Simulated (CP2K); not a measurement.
# PBE0/TZV2P-MOLOPT-PBE0-GTH (core potential) run of CH2FNOSn (SMILES O=C=[N][SnH2][F])

Aim: the energy change on altering one bond length of CH2FNOSn at PBE0/TZV2P-MOLOPT-PBE0-GTH (core potential), from 2 runs. 

The results are computed with CP2K 2026.2.

2 further runs of the same task are left out: 2 set aside as unsound or not needed. Runs told in other sessions of the task aren't counted.

**1. The molecule**

CH2FNOSn has 7 atoms, charge 0, and is taken as a singlet. As SMILES, `O=C=[N][SnH2][F]`. The coordinates come from a PBE0-D4/def2-TZVP relaxation. This is one conformer, not always the lowest.

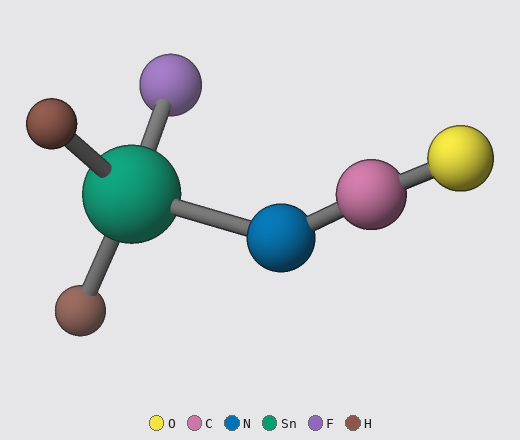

Viewed from a chosen angle; oxygen yellow, carbon pink, nitrogen blue, tin teal, fluorine purple, hydrogen brown.

**2. The energy at PBE0/TZV2P-MOLOPT-PBE0-GTH (core potential)**

File calc.inp:

```
&GLOBAL
   PROJECT calc
   RUN_TYPE ENERGY
   PRINT_LEVEL MEDIUM
&END GLOBAL
&FORCE_EVAL
   METHOD QUICKSTEP
   &DFT
      BASIS_SET_FILE_NAME BASIS_MOLOPT_UZH
      BASIS_SET_FILE_NAME BASIS_ADMM_UZH
      POTENTIAL_FILE_NAME POTENTIAL_UZH
      &QS
         METHOD GPW
         EPS_DEFAULT 1.0E-10
      &END QS
      &MGRID
         CUTOFF 400
         REL_CUTOFF 50
         NGRIDS 4
      &END MGRID
      &POISSON
         PERIODIC NONE
         POISSON_SOLVER MULTIPOLE
      &END POISSON
      &SCF
         SCF_GUESS ATOMIC
         EPS_SCF 1.0E-06
         MAX_SCF 80
         ADDED_MOS 10
         &DIAGONALIZATION
            ALGORITHM STANDARD
         &END DIAGONALIZATION
         &MIXING
            METHOD DIRECT_P_MIXING
            ALPHA 0.4
         &END MIXING
      &END SCF
      &XC
         &XC_FUNCTIONAL
            &PBE
               SCALE_X 0.75
               SCALE_C 1.0
            &END PBE
         &END XC_FUNCTIONAL
         ! exact exchange
         &HF
            FRACTION 0.25
            &SCREENING
               EPS_SCHWARZ 1.0E-09
            &END SCREENING
            &MEMORY
               MAX_MEMORY 1050
            &END MEMORY
         &END HF
      &END XC
      &AUXILIARY_DENSITY_MATRIX_METHOD
         ADMM_TYPE ADMMS
         EXCH_CORRECTION_FUNC PBEX
      &END AUXILIARY_DENSITY_MATRIX_METHOD
      &PRINT
         &MOMENTS
            PERIODIC F
            REFERENCE COM
            MAX_MOMENT 1
         &END MOMENTS
         &MO ON
            ENERGIES T
            OCCUPATION_NUMBERS T
            NDIGITS 6
            &EACH
               QS_SCF 0
            &END EACH
            ADD_LAST NUMERIC
         &END MO
         &HIRSHFELD OFF
         &END HIRSHFELD
      &END PRINT
   &END DFT
   &SUBSYS
      &CELL
         ABC 9.6 11.6 9.9
         PERIODIC NONE
      &END CELL
      &COORD
         UNIT bohr
         O     -0.4189523    -5.4221912    -1.7604689
         C     -0.2296017    -3.6033298    -0.5363043
         N     -0.0394953    -1.8107356     0.8492429
         Sn     0.2974429     1.9494415     0.6018778
         F     -1.6574788     2.8534864    -2.3056548
         H     -1.1689846     3.2051645     3.1467719
         H      3.3330989     2.6994738    -0.0816362
      &END COORD
      &TOPOLOGY
         &CENTER_COORDINATES
         &END CENTER_COORDINATES
      &END TOPOLOGY
      &KIND O
         BASIS_SET ORB TZV2P-MOLOPT-PBE0-GTH-q6
         BASIS_SET AUX_FIT admm-tzp-q6
         POTENTIAL GTH-PBE0-q6
      &END KIND
      &KIND C
         BASIS_SET ORB TZV2P-MOLOPT-PBE0-GTH-q4
         BASIS_SET AUX_FIT admm-tzp-q4
         POTENTIAL GTH-PBE0-q4
      &END KIND
      &KIND N
         BASIS_SET ORB TZV2P-MOLOPT-PBE0-GTH-q5
         BASIS_SET AUX_FIT admm-tzp-q5
         POTENTIAL GTH-PBE0-q5
      &END KIND
      &KIND Sn
         BASIS_SET ORB TZV2P-MOLOPT-PBE0-GTH-q4
         BASIS_SET AUX_FIT admm-tzp-q4
         POTENTIAL GTH-PBE0-q4
      &END KIND
      &KIND F
         BASIS_SET ORB TZV2P-MOLOPT-PBE0-GTH-q7
         BASIS_SET AUX_FIT admm-tzp-q7
         POTENTIAL GTH-PBE0-q7
      &END KIND
      &KIND H
         BASIS_SET ORB TZV2P-MOLOPT-PBE0-GTH-q1
         BASIS_SET AUX_FIT admm-tzp-q1
         POTENTIAL GTH-PBE0-q1
      &END KIND
   &END SUBSYS
&END FORCE_EVAL
```

The run is started by

```
$ OMP_NUM_THREADS=1 cp2k.psmp calc.inp > calc.out
```

Output:

```text
CP2K| version string:                                       CP2K version 2026.2
[...]
 GLOBAL| Method name                                                        CP2K
[...]
 GLOBAL| Run type                                                         ENERGY
[...]
 DFT| Spin restricted Kohn-Sham (RKS) calculation                            RKS
 DFT| Multiplicity                                                             1
[...]
 DFT| Charge                                                                   0
[...]
 FUNCTIONAL| PBE:
 QS| Method:                                                                 GPW
[...]
 QS| Density cutoff [a.u.]:                                                200.0
[...]
 QS| Relative density cutoff [a.u.]:                                        25.0
[...]
                             - Atoms:                                          7
[...]
                             - Spherical basis functions:                    173
[...]
 Number of electrons:                                                         28
[...]
     1 P_Mix/Diag. 0.40E+00    4.1     1.34728608       -57.1563869581 -5.72E+01
[...]
    17 DIIS/Diag.  0.84E-06    2.0     0.00000090       -60.4862971930 -4.15E-12
  *** SCF run converged in    17 steps ***
[...]
  Overlap energy of the core charge distribution:               0.00000569684511
  Self energy of the core charge distribution:               -155.16027112976846
  Core Hamiltonian energy:                                     43.81383315307797
  Hartree energy:                                              64.91974880305305
  Exchange-correlation energy:                                -10.82578587675839
  Hartree-Fock Exchange energy:                                -3.23382783948798
  Total energy:                                               -60.48629719303869
[...]
                     Mulliken Population Analysis
 #  Atom  Element  Kind  Atomic population                           Net charge
       1     O        1          6.188874                             -0.188874
       2     C        2          3.777012                              0.222988
       3     N        3          5.492352                             -0.492352
       4     Sn       4          2.884017                              1.115983
       5     F        5          7.573013                             -0.573013
       6     H        6          1.042633                             -0.042633
       7     H        6          1.042100                             -0.042100
 # Total charge                             28.000000                 -0.000000
[...]
  Dipole moment [Debye]
    X=  0.1854663E+01 Y=  0.2482743E+01 Z=  0.2600163E+01  Total=      4.0453223
 ENERGY| Total FORCE_EVAL ( QS ) energy [hartree]            -60.486297193038688
[...]
```

It took 36 s on 1 thread of AMD EPYC 9R45 (Zen 5), shared host; peak memory 1.1 GiB.

**3. The distorted shape at the same level**

File job.inp:

```
&GLOBAL
    PROJECT_NAME job
    RUN_TYPE ENERGY
    PRINT_LEVEL MEDIUM
&END GLOBAL
&FORCE_EVAL
    METHOD QS
    &DFT
        BASIS_SET_FILE_NAME BASIS_MOLOPT_UZH
        BASIS_SET_FILE_NAME BASIS_ADMM_UZH
        POTENTIAL_FILE_NAME POTENTIAL_UZH
        &QS
            METHOD GPW
            EPS_DEFAULT 1.0E-10
        &END QS
        &MGRID
            CUTOFF 400
            REL_CUTOFF 50
            NGRIDS 4
        &END MGRID
        &POISSON
            PERIODIC NONE
            POISSON_SOLVER MULTIPOLE
        &END POISSON
        &SCF
            SCF_GUESS ATOMIC
            EPS_SCF 1.0E-06
            MAX_SCF 50
            &OT
                MINIMIZER CG
                PRECONDITIONER FULL_SINGLE_INVERSE
            &END OT
            &OUTER_SCF
                EPS_SCF 1.0E-06
                MAX_SCF 8
            &END OUTER_SCF
        &END SCF
        &XC
            &XC_FUNCTIONAL
                &PBE
                    SCALE_X 0.75
                    SCALE_C 1.0
                &END PBE
            &END XC_FUNCTIONAL
            &HF
                FRACTION 0.25
                &SCREENING
                    EPS_SCHWARZ 1.0E-09
                &END SCREENING
                &MEMORY
                    MAX_MEMORY 1050
                &END MEMORY
            &END HF
        &END XC
        &AUXILIARY_DENSITY_MATRIX_METHOD
            ADMM_TYPE ADMMS
            EXCH_CORRECTION_FUNC PBEX
        &END AUXILIARY_DENSITY_MATRIX_METHOD
        &PRINT
            &MOMENTS
                PERIODIC F
                REFERENCE COM
                MAX_MOMENT 1
            &END MOMENTS
            &MO_CUBES
                NLUMO 1
                NHOMO -1
                WRITE_CUBE F
            &END MO_CUBES
            &HIRSHFELD OFF
            &END HIRSHFELD
        &END PRINT
    &END DFT
    &SUBSYS
        &CELL
            ABC 9.8 11.6 10.1
            PERIODIC NONE
        &END CELL
        &COORD
            O      4.312541     3.517300     4.011250
            C      4.412741     4.479800     4.659050
            N      4.513341     5.428400     5.392250
            Sn     4.691641     7.418200     5.261350
            F      3.501959     7.968363     3.491949
            H      3.915641     8.082700     6.608050
            H      6.298041     7.815100     4.899650
        &END COORD
        &KIND O
            BASIS_SET ORB TZV2P-MOLOPT-PBE0-GTH-q6
            BASIS_SET AUX_FIT admm-tzp-q6
            POTENTIAL GTH-PBE0-q6
        &END KIND
        &KIND C
            BASIS_SET ORB TZV2P-MOLOPT-PBE0-GTH-q4
            BASIS_SET AUX_FIT admm-tzp-q4
            POTENTIAL GTH-PBE0-q4
        &END KIND
        &KIND N
            BASIS_SET ORB TZV2P-MOLOPT-PBE0-GTH-q5
            BASIS_SET AUX_FIT admm-tzp-q5
            POTENTIAL GTH-PBE0-q5
        &END KIND
        &KIND Sn
            BASIS_SET ORB TZV2P-MOLOPT-PBE0-GTH-q4
            BASIS_SET AUX_FIT admm-tzp-q4
            POTENTIAL GTH-PBE0-q4
        &END KIND
        &KIND F
            BASIS_SET ORB TZV2P-MOLOPT-PBE0-GTH-q7
            BASIS_SET AUX_FIT admm-tzp-q7
            POTENTIAL GTH-PBE0-q7
        &END KIND
        &KIND H
            BASIS_SET ORB TZV2P-MOLOPT-PBE0-GTH-q1
            BASIS_SET AUX_FIT admm-tzp-q1
            POTENTIAL GTH-PBE0-q1
        &END KIND
    &END SUBSYS
&END FORCE_EVAL
```

The run is started by

```
$ OMP_NUM_THREADS=1 cp2k.psmp job.inp > job.out
```

Output:

```text
CP2K| version string:                                       CP2K version 2026.2
[...]
 GLOBAL| Method name                                                        CP2K
[...]
 GLOBAL| Run type                                                         ENERGY
[...]
 DFT| Spin restricted Kohn-Sham (RKS) calculation                            RKS
 DFT| Multiplicity                                                             1
[...]
 DFT| Charge                                                                   0
[...]
 FUNCTIONAL| PBE:
 QS| Method:                                                                 GPW
[...]
 QS| Density cutoff [a.u.]:                                                200.0
[...]
 QS| Relative density cutoff [a.u.]:                                        25.0
[...]
                             - Atoms:                                          7
[...]
                             - Spherical basis functions:                    173
[...]
 Number of electrons:                                                         28
[...]
     1 OT CG       0.80E-01    5.0     0.12606807       -57.1922143625 -5.72E+01
[...]
    36 OT CG       0.15E+00    2.5     0.00000097       -60.4656565138 -2.28E-10
  *** SCF run converged in    36 steps ***
[...]
  Overlap energy of the core charge distribution:               0.00000558608014
  Self energy of the core charge distribution:               -155.16027112976846
  Core Hamiltonian energy:                                     43.60491472405075
  Hartree energy:                                              65.08518899330802
  Exchange-correlation energy:                                -10.78033830376714
  Hartree-Fock Exchange energy:                                -3.21515638372703
  Total energy:                                               -60.46565651382371
[...]
                     Mulliken Population Analysis
 #  Atom  Element  Kind  Atomic population                           Net charge
       1     O        1          6.177853                             -0.177853
       2     C        2          3.767270                              0.232730
       3     N        3          5.485640                             -0.485640
       4     Sn       4          2.906169                              1.093831
       5     F        5          7.607063                             -0.607063
       6     H        6          1.028373                             -0.028373
       7     H        6          1.027633                             -0.027633
 # Total charge                             28.000000                  0.000000
[...]
  Dipole moment [Debye]
    X=  0.2577085E+01 Y=  0.1903810E+01 Z=  0.3633607E+01  Total=      4.8444768
[...]
 HOMO - LUMO gap [eV] :    6.759540
 ENERGY| Total FORCE_EVAL ( QS ) energy [hartree]            -60.465656513823710
[...]
```

It took 2.4 min on 1 thread of AMD EPYC 9R45 (Zen 5), shared host; peak memory 1.1 GiB.

**4. Summary of results**

At PBE0/TZV2P-MOLOPT-PBE0-GTH (core potential):

| quantity | value |
| --- | --- |
| first shape: total energy | -60.48630 Eh |
| first shape: dipole moment | 4.05 D |
| first shape: HOMO energy | -8.60 eV |
| first shape: LUMO energy | -0.92 eV |
| first shape: HOMO–LUMO gap | 7.69 eV |
| distorted shape: total energy | -60.46566 Eh |
| distorted shape: dipole moment | 4.84 D |
| distorted shape: HOMO energy | -8.83 eV |
| distorted shape: LUMO energy | -2.07 eV |
| distorted shape: HOMO–LUMO gap | 6.76 eV |
| energy change with the Sn4–F5 bond stretched from 1.915 to 2.202 Å | 0.562 eV |

In words: With the Sn4–F5 bond stretched from 1.915 to 2.202 Å the energy rises by 0.56 eV (54.2 kJ/mol).
